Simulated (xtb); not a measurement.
C₂H₆OSSi: frequency calculation

System: C₂H₆OSSi, SMILES CC(=O)S[SiH3].
Method: GFN1-xTB (xtb 6.7.1).

The geometry was optimised with GFN1-xTB.

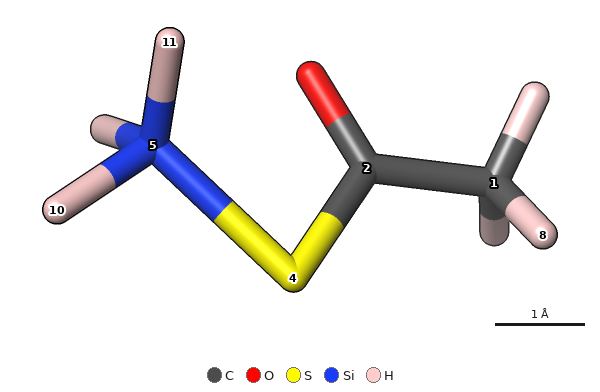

*The structure (stick view, seen at a tilt; atoms are numbered from 1 in the order of the input).*

### Input file (start.xyz)
```
11

C     -0.98610    -1.61653     0.76398
C     -0.27965    -0.42736     0.20510
O      0.04126     0.53288     0.91671
S      0.14433    -0.34605    -1.45323
Si     0.94337     1.55072    -0.76058
H     -1.50407    -1.34119     1.68111
H     -0.23957    -2.37657     0.99762
H     -1.68224    -2.02970     0.03780
H      2.11928     1.44882     0.07126
H      1.49440     2.06090    -2.02970
H     -0.05102     2.54408    -0.43008
```

### File input.inp
```
$hess
   sccacc=1
$end
```

Machine: 1 thread of Intel Xeon @ 2.70GHz, 189 GiB of memory available, shared host.

Run as:
```bash
xtb --hess --gfn 1 --input input.inp -- start.xyz | tee start.out
```

### Log
```
* xtb version 6.7.1
   ID    Z sym.   atoms
    1    6 C      1, 2
    2    8 O      3
    3   16 S      4
    4   14 Si     5
    5    1 H      6-11

           -------------------------------------------------
          |                Calculation Setup                |
           -------------------------------------------------

          program call               : xtb --hess --gfn 1 --input input.inp -- start.xyz
          coordinate file            : start.xyz
          omp threads                :                     1

           -------------------------------------------------
          |                 G F N 1 - x T B                 |
           -------------------------------------------------

      * Hamiltonian:
        H0-scaling (s, p, d)           1.850000    2.250000    2.000000
        zeta-weighting                 0.000000
      * Dispersion:
        s8                             2.400000
        a1                             0.630000
        a2                             5.000000
        s9                             0.000000
      * Repulsion:
        kExp                           1.500000
        rExp                           1.000000
      * Coulomb:
        alpha                          2.000000
        third order                    atomic
        anisotropic                    false
      * Halogen bond correction:
        rad-scale                      1.300000
        damping                        0.440000

          ...................................................
          :                      SETUP                      :
          :.................................................:
          :  # basis functions                  44          :
          :  # atomic orbitals                  42          :
          :  # shells                           24          :
          :  # electrons                        30          :
          :  # halogen bonds                     0          :
          :  max. iterations                   250          :
          :  Hamiltonian                  GFN1-xTB          :
          :  restarted?                      false          :
          :  GBSA solvation                  false          :
          :  PC potential                    false          :
          :  electronic temp.          300.0000000     K    :
          :  accuracy                    1.0000000          :
          :  -> integral cutoff          0.2500000E+02      :
          :  -> integral neglect         0.1000000E-07      :
          :  -> SCF convergence          0.1000000E-05 Eh   :
          :  -> wf. convergence          0.2000000E-04 e    :
          :  Broyden damping             0.4000000          :
          :  net charge                          0          :
          :  unpaired electrons                  0          :
          ...................................................

 iter      E             dE          RMSdq      gap      omega  full diag
   1    -17.7745007 -0.177745E+02  0.718E+00    5.37       0.0  T
   2    -17.9151731 -0.140672E+00  0.424E+00    3.38       1.0  T
   3    -17.9185076 -0.333448E-02  0.204E+00    4.10       1.0  T
   4    -17.9295652 -0.110576E-01  0.423E-01    3.41       1.0  T
   5    -17.9309782 -0.141301E-02  0.126E-01    3.51       1.0  T
   6    -17.9311300 -0.151749E-03  0.263E-02    3.57       1.1  T
   7    -17.9311371 -0.706019E-05  0.578E-03    3.56       5.2  T
   8    -17.9311374 -0.372398E-06  0.876E-04    3.56      34.4  T
   9    -17.9311374 -0.343479E-08  0.751E-04    3.56      40.1  T
  10    -17.9311374 -0.412217E-08  0.135E-04    3.56     223.9  T
  11    -17.9311374 -0.118909E-09  0.454E-05    3.56     664.5  T

   *** convergence criteria satisfied after 11 iterations ***

         #    Occupation            Energy/Eh            Energy/eV
      -------------------------------------------------------------
         1        2.0000           -0.8864861             -24.1225
       ...           ...                  ...                  ...
         9        2.0000           -0.5493902             -14.9497
        10        2.0000           -0.5401793             -14.6990
        11        2.0000           -0.4727430             -12.8640
        12        2.0000           -0.4573940             -12.4463
        13        2.0000           -0.4559595             -12.4073
        14        2.0000           -0.4504504             -12.2574
        15        2.0000           -0.4343969             -11.8205 (HOMO)
        16                         -0.3034746              -8.2580 (LUMO)
        17                         -0.2014271              -5.4811
        18                         -0.1746176              -4.7516
        19                         -0.1508181              -4.1040
        20                         -0.1255241              -3.4157
       ...                                ...                  ...
        42                          1.7038223              46.3634
      -------------------------------------------------------------
                  HL-Gap            0.1309223 Eh            3.5626 eV
             Fermi-level           -0.3689358 Eh          -10.0393 eV

 SCC (total)                   0 d,  0 h,  0 min,  0.012 sec
 SCC setup                      ...        0 min,  0.000 sec (  0.825%)
 Dispersion                     ...        0 min,  0.000 sec (  0.337%)
 classical contributions        ...        0 min,  0.000 sec (  0.130%)
 integral evaluation            ...        0 min,  0.003 sec ( 24.120%)
 iterations                     ...        0 min,  0.004 sec ( 29.253%)
 molecular gradient             ...        0 min,  0.005 sec ( 43.907%)
 printout                       ...        0 min,  0.000 sec (  1.331%)

         :::::::::::::::::::::::::::::::::::::::::::::::::::::
         ::                     SUMMARY                     ::
         :::::::::::::::::::::::::::::::::::::::::::::::::::::
         :: total energy             -17.784891516035 Eh    ::
         :: gradient norm              0.000053565183 Eh/a0 ::
         :: HOMO-LUMO gap              3.562576536496 eV    ::
         ::.................................................::
         :: SCC energy               -17.931137436567 Eh    ::
         :: -> electrostatic           0.047395417785 Eh    ::
         :: repulsion energy           0.150435623682 Eh    ::
         :: dispersion energy         -0.004189703150 Eh    ::
         :: halogen bond corr.         0.000000000000 Eh    ::
         :: add. restraining           0.000000000000 Eh    ::
         :: total charge               0.000000000000 e     ::
         :::::::::::::::::::::::::::::::::::::::::::::::::::::

           -------------------------------------------------
          |                Numerical Hessian                |
           -------------------------------------------------
step length          :   0.00500
SCC accuracy         :   1.00000
Hessian scale factor :   1.00000
frozen atoms in %    :   0.00000    0
RMS gradient         :   0.00005
estimated CPU  time      0.01 min

writing file <hessian>.

 projected vibrational frequencies (cm⁻¹)
eigval :       -0.00    -0.00     0.00     0.00     0.00     0.00
eigval :       30.65   116.38   198.11   331.69   379.21   429.40
eigval :      492.80   555.35   636.15   649.88   723.90   785.30
eigval :      962.31   967.31   999.96  1050.86  1187.25  1342.30
eigval :     1426.15  1427.76  1583.80  2101.52  2242.60  2263.08
eigval :     3034.24  3080.96  3108.12
           -------------------------------------------------
          |                Property Printout                |
           -------------------------------------------------

    * Orbital Energies and Occupations

         #    Occupation            Energy/Eh            Energy/eV
      -------------------------------------------------------------
         1        2.0000           -0.8864858             -24.1225
       ...           ...                  ...                  ...
         3        2.0000           -0.6953951             -18.9227
         4        2.0000           -0.6466230             -17.5955
         5        2.0000           -0.6264716             -17.0472
         6        2.0000           -0.6110876             -16.6285
         7        2.0000           -0.5920716             -16.1111
         8        2.0000           -0.5775909             -15.7170
         9        2.0000           -0.5493903             -14.9497
        10        2.0000           -0.5401794             -14.6990
        11        2.0000           -0.4727430             -12.8640
        12        2.0000           -0.4573938             -12.4463
        13        2.0000           -0.4559593             -12.4073
        14        2.0000           -0.4504503             -12.2574
        15        2.0000           -0.4343968             -11.8205 (HOMO)
        16                         -0.3034751              -8.2580 (LUMO)
        17                         -0.2014270              -5.4811
        18                         -0.1746176              -4.7516
        19                         -0.1508182              -4.1040
        20                         -0.1255239              -3.4157
        21                         -0.0950245              -2.5857
        22                         -0.0895848              -2.4377
        23                         -0.0694232              -1.8891
        24                         -0.0571293              -1.5546
        25                         -0.0534090              -1.4533
        26                         -0.0388521              -1.0572
       ...                                ...                  ...
        42                          1.7038225              46.3634
      -------------------------------------------------------------
                  HL-Gap            0.1309216 Eh            3.5626 eV
             Fermi-level           -0.3689360 Eh          -10.0393 eV

  Mulliken/CM5 charges         n(s)   n(p)   n(d)
     1C    -0.11692 -0.25749   1.018  3.099  0.000
     2C     0.43295  0.47673   1.064  2.503  0.000
     3O    -0.43642 -0.49032   1.705  4.732  0.000
     4S    -0.13371 -0.12892   1.904  4.244 -0.014
     5Si    0.27916 -0.00858   1.210  1.798  0.712
     6H     0.06967  0.12484   0.930  0.000  0.000
     7H     0.07155  0.12512   0.928  0.000  0.000
     8H     0.05469  0.10842   0.945  0.000  0.000
     9H    -0.05938  0.03439   1.059  0.000  0.000
    10H    -0.10256 -0.01899   1.103  0.000  0.000
    11H    -0.05902  0.03479   1.059  0.000  0.000

Wiberg/Mayer (AO) data.
largest (>0.10) Wiberg bond orders for each atom

 ---------------------------------------------------------------------------
     #   Z sym  total        # sym  WBO       # sym  WBO       # sym  WBO
 ---------------------------------------------------------------------------
     1   6 C    3.993 --     2 C    1.020     8 H    0.977     6 H    0.975
                             7 H    0.952
     2   6 C    3.859 --     3 O    1.537     4 S    1.189     1 C    1.020
     3   8 O    2.210 --     2 C    1.537     5 Si   0.456     4 S    0.145
     4  16 S    2.418 --     2 C    1.189     5 Si   1.001     3 O    0.145
     5  14 Si   4.371 --     4 S    1.001    10 H    0.938     9 H    0.938
                            11 H    0.938     3 O    0.456
     6   1 H    1.002 --     1 C    0.975
     7   1 H    1.001 --     1 C    0.952
     8   1 H    1.007 --     1 C    0.977
     9   1 H    0.993 --     5 Si   0.938
    10   1 H    0.982 --     5 Si   0.938
    11   1 H    0.993 --     5 Si   0.938
 ---------------------------------------------------------------------------

Topologies differ in total number of bonds
Writing topology from bond orders to xtbtopo.mol

 dipole moment from electron density (au)
     X       Y       Z
  -0.7380  -1.4860   0.1888  total (Debye):    4.244

           -------------------------------------------------
          |               Frequency Printout                |
           -------------------------------------------------
 projected vibrational frequencies (cm⁻¹)
Molecule has no symmetry elements
It seems to be the C1 point group
eigval :       -0.00    -0.00     0.00     0.00     0.00     0.00
eigval :       30.65   116.38   198.11   331.69   379.21   429.40
eigval :      492.80   555.35   636.15   649.88   723.90   785.30
eigval :      962.31   967.31   999.96  1050.86  1187.25  1342.30
eigval :     1426.15  1427.76  1583.80  2101.52  2242.60  2263.08
eigval :     3034.24  3080.96  3108.12
 reduced masses (amu)
   1: 16.82   2: 21.01   3: 24.05   4: 18.87   5: 21.09   6: 22.40   7:  1.97   8: 14.59
   9: 20.49  10: 14.75  11:  2.54  12: 23.11  13:  9.95  14: 21.23  15:  5.73  16:  3.87
  17: 16.45  18:  3.53  19:  4.01  20:  3.62  21:  5.64  22:  1.44  23: 10.43  24:  3.80
  25:  1.60  26:  1.78  27: 13.21  28:  1.81  29:  1.39  30:  2.21  31:  1.32  32:  1.94
  33:  2.01
 IR intensities (km·mol⁻¹)
   1:  2.52   2:  0.03   3:  1.98   4:  0.77   5:  0.13   6:  1.73   7:  0.97   8:  1.76
   9: 36.83  10: 19.33  11: 12.48  12: 16.99  13:  1.48  14:151.61  15:249.43  16: 18.31
  17: 22.63  18:359.00  19:131.25  20:218.56  21: 41.87  22:109.71  23:230.23  24: 82.25
  25: 30.21  26: 21.27  27:476.79  28:271.82  29: 82.54  30:300.07  31:  0.10  32:  0.66
  33:  2.51
 Raman intensities (Ä⁴*amu⁻¹)
   1:  0.00   2:  0.00   3:  0.00   4:  0.00   5:  0.00   6:  0.00   7:  0.00   8:  0.00
   9:  0.00  10:  0.00  11:  0.00  12:  0.00  13:  0.00  14:  0.00  15:  0.00  16:  0.00
  17:  0.00  18:  0.00  19:  0.00  20:  0.00  21:  0.00  22:  0.00  23:  0.00  24:  0.00
  25:  0.00  26:  0.00  27:  0.00  28:  0.00  29:  0.00  30:  0.00  31:  0.00  32:  0.00
  33:  0.00
 output can be read by thermo (or use thermo option).
 writing <g98.out> molden fake output.
 recommended (thermochemical) frequency scaling factor: 1.0
           -------------------------------------------------
          |             Thermodynamic Functions             |
           -------------------------------------------------

c1  symmetry found (for desy threshold:  0.10E+00) used in thermo

          ...................................................
          :                      SETUP                      :
          :.................................................:
          :  # frequencies                          27      :
          :  # imaginary freq.                       0      :
          :  linear?                             false      :
          :  only rotor calc.                    false      :
          :  symmetry                               c1      :
          :  rotational number                       1      :
          :  scaling factor                  1.0000000      :
          :  rotor cutoff                   50.0000000 cm⁻¹ :
          :  imag. cutoff                  -20.0000000 cm⁻¹ :
          :.................................................:

    mode    ω/cm⁻¹     T·S(HO)/kcal·mol⁻¹    T·S(FR)/kcal·mol⁻¹   T·S(vib)
   ------------------------------------------------------------------------
       1     30.65    -1.72545 ( 12.37%)    -1.20069 ( 87.63%)    -1.26558
       2    116.38    -0.94204 ( 96.71%)    -0.80604 (  3.29%)    -0.93756
       3    198.11    -0.64121 ( 99.60%)    -0.64855 (  0.40%)    -0.64124
   ------------------------------------------------------------------------

   temp. (K)  partition function   enthalpy   heat capacity  entropy
                                   cal/mol     cal/K/mol   cal/K/mol   J/K/mol
 298.15  VIB   66.9                 2642.603     17.275     15.661
         ROT  0.163E+06              888.752      2.981     26.828
         INT  0.109E+08             3531.356     20.256     42.489
         TR   0.106E+28             1481.254      4.968     39.880
         TOT                        5012.6094    25.2244    82.3687   344.6306

       T/K    H(0)-H(T)+PV         H(T)/Eh          T*S/Eh         G(T)/Eh
   ------------------------------------------------------------------------
    298.15    0.798810E-02    0.811333E-01    0.391360E-01    0.419973E-01
   ------------------------------------------------------------------------

         :::::::::::::::::::::::::::::::::::::::::::::::::::::
         ::                  THERMODYNAMIC                  ::
         :::::::::::::::::::::::::::::::::::::::::::::::::::::
         :: total free energy         -17.742894239084 Eh   ::
         ::.................................................::
         :: total energy              -17.784891516057 Eh   ::
         :: zero point energy           0.073145197545 Eh   ::
         :: G(RRHO) w/o ZPVE           -0.031147920572 Eh   ::
         :: G(RRHO) contrib.            0.041997276974 Eh   ::
         :::::::::::::::::::::::::::::::::::::::::::::::::::::

           -------------------------------------------------
          | TOTAL ENERGY              -17.784891516057 Eh   |
          | TOTAL ENTHALPY            -17.703758216892 Eh   |
          | TOTAL FREE ENERGY         -17.742894239084 Eh   |
          | GRADIENT NORM               0.000053500434 Eh/α |
          | HOMO-LUMO GAP               3.562559249884 eV   |
           -------------------------------------------------

------------------------------------------------------------------------
------------------------------------------------------------------------
 total:
 *  cpu-time:     0 d,  0 h,  0 min,  0.701 sec
 * ratio c/w:     1.000 speedup
 SCF:
 *  cpu-time:     0 d,  0 h,  0 min,  0.012 sec
 * ratio c/w:     1.000 speedup
 analytical hessian:
 *  cpu-time:     0 d,  0 h,  0 min,  0.681 sec
 * ratio c/w:     1.000 speedup
```

### Standard error
```
normal termination of xtb
```

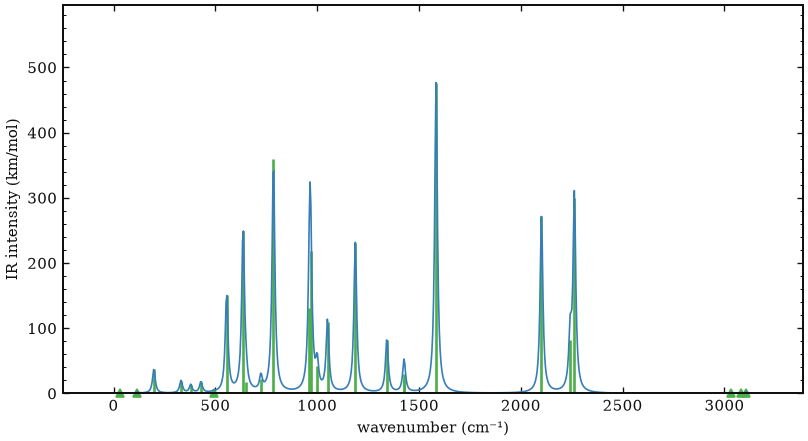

*Harmonic infrared spectrum, unscaled: sticks (degenerate modes added up, dark ones marked on the axis) with a Lorentzian envelope of 16 cm⁻¹ full width, scaled to the tallest stick.*

27 modes from 31 to 3108 cm⁻¹, none imaginary. The strongest line is at 1584 cm⁻¹ (477 km/mol).

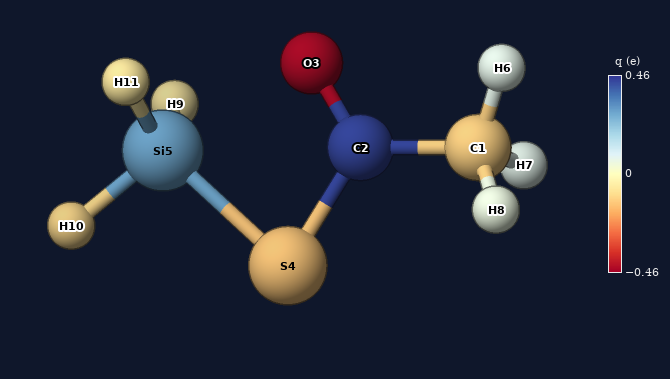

*Mulliken charges, as the colour of each atom (ball-and-stick view, seen at a tilt; atoms are numbered from 1 in the order of the input).*

By element: C −0.12 to +0.43, O −0.44, S −0.13, Si +0.28 and H −0.10 to +0.07 e.

### Results in brief

- outcome: converged
- electrons treated: 30
- total energy: −17.784892 hartree
- dispersion energy: −0.004190 hartree
- basis functions: 44
- HOMO: −11.82 eV
- LUMO: −8.26 eV
- zero-point energy: 0.073145 hartree
- dipole moment: 4.24 D
- wavenumbers, lowest and highest: 31 and 3108 cm⁻¹
- wall time: 0.73 s
- peak memory: 0.07 GiB

Settings chosen away from the usual ones: method = gfn1-xtb; task = frequencies; x = {"hess_scc_accuracy": 1}; geo = {"prev": "A"}.
